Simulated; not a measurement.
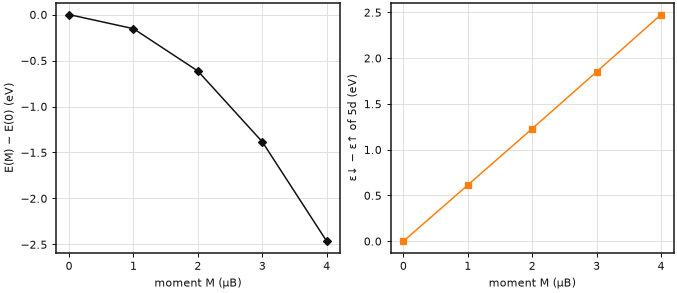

For Os in [Xe] 4f14 5d6 6s2, the spin moment of the 5d shell is fixed at a series of values. Level of theory: non-relativistic Kohn-Sham, PBE, spin-polarised, spherical densities, point nucleus. Computed with the in-house radial solver. The plot shows the energy and the exchange splitting.

### What is the spin-polarisation energy, and which exchange integral follows?

The energy falls with the moment, to −2.47 eV at M = 4 μB, the largest moment run, in line with Hund's first rule (at fractional spins the functional's fractional-spin error adds to the fall). A fit E = −I M²/4 gives an exchange integral I of about 0.62 eV, and the exchange splitting grows nearly in proportion to M, to 2.48 eV (0.62 eV per μB).

Cost: 5 timed runs behind this took 0.14 to 0.15 s of wall time each (median 0.14 s), on one thread (processor not recorded).
